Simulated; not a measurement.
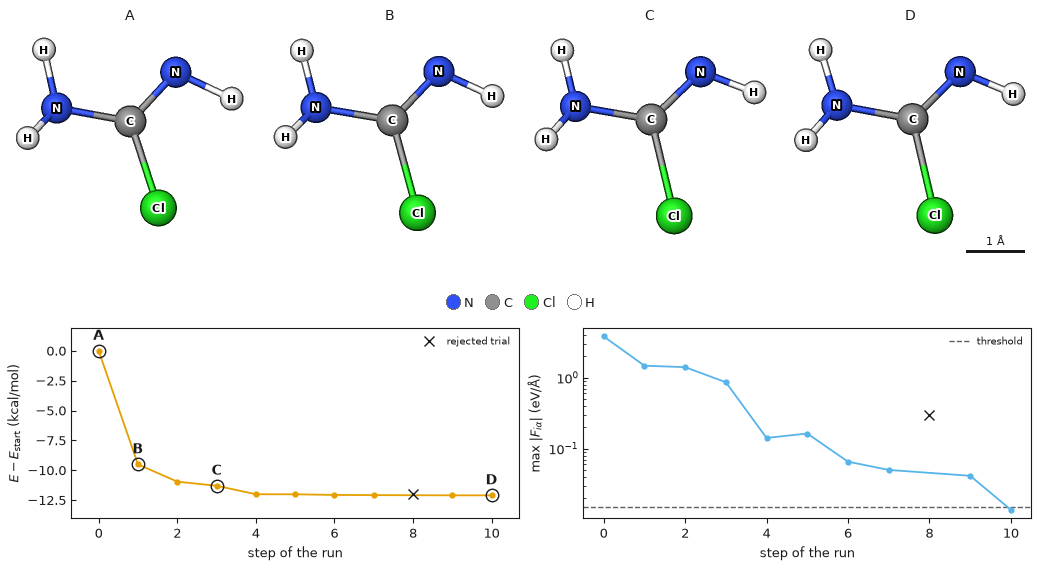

Frames of a relaxation of CH$_{3}$ClN$_{2}$, marked on the history of the run. Style: ball-and-stick. Shown at a tilt.

The run prepares an end point of a later path (inversion) calculation, from a guessed geometry.

All numbers below come from RKS PBE0-D4/def2-SVP.

The input:
```yaml
crystal:
  periodic: [false, false, false]
  atoms:
    - { symbol: "N", position_ang: [-0.5553, 1.2028, -0.1166] }
    - { symbol: C, position_ang: [-0.2675, 0.0099, -0.0835] }
    - { symbol: "N", position_ang: [0.6852, -0.4724, 0.6874] }
    - { symbol: Cl, position_ang: [-0.9837, -1.0939, -1.0893] }
    - { symbol: H, position_ang: [-1.3685, 1.3172, -0.8241] }
    - { symbol: H, position_ang: [1.3439, 0.2662, 1.0303] }
    - { symbol: H, position_ang: [1.2072, -1.2978, 0.3502] }
basis:
  gaussian: { orbitals: def2-SVP }
hamiltonian:
  xc: pbe0
  dispersion: d4
relax:
  f_tol: 0.015
  max_steps: 40
```

Run as
```bash
dft run input.yaml --threads 1 --pin off --max-ram 2048MiB --backend cpu --events-out ev --progress --plain --runs-dir out
```

Describe the path.

Answer. The energy falls by 12.1 kcal/mol in 9 accepted moves (10 points after the start). The largest force component goes from 3.8 to 0.014 eV/Å. The line search rejected the trial step at point 8 of the run. Cl4 moves most after the best rigid fit: 0.15 Å. By element the largest moves are Cl 0.15 Å, H 0.12 Å, N 0.10 Å, C 0.08 Å. Some distances before and after: C2–Cl4 1.656 → 1.782 Å, N1–H5 1.084 → 1.016 Å, C2–N3 1.317 → 1.357 Å, N3–H6 1.047 → 1.012 Å. Among the angles between lasting bonds that change: H6–N3–H7 110.6° → 118.5°, C2–N1–H5 107.2° → 113.1°, N3–C2–Cl4 115.1° → 110.7°. From step 0 to 1: C2 moves most (0.11 Å), energy −9.50 kcal/mol. From step 1 to 3: Cl4 moves most (0.10 Å), energy −1.79 kcal/mol. From step 3 to 10: H7 moves most (0.05 Å), energy −0.80 kcal/mol.

```tsv
step	E − E(0), kcal/mol	largest force component, eV/Å	note
0	0.00	3.8209	
1	-9.50	1.4766	
2	-10.95	1.4090	
3	-11.29	0.8640	
4	-12.00	0.1415	
5	-12.00	0.1634	
6	-12.06	0.0655	
7	-12.07	0.0501	
8	-12.01	0.3004	rejected
9	-12.09	0.0414	
10	-12.09	0.0137
```

Time and hardware: the PBE0-D4/def2-SVP relaxation behind this (7 atoms in its input) took 31 s on one thread of Arm Neoverse V1, with a peak memory of 0.14 GiB. The host was shared, and the program was a development build.
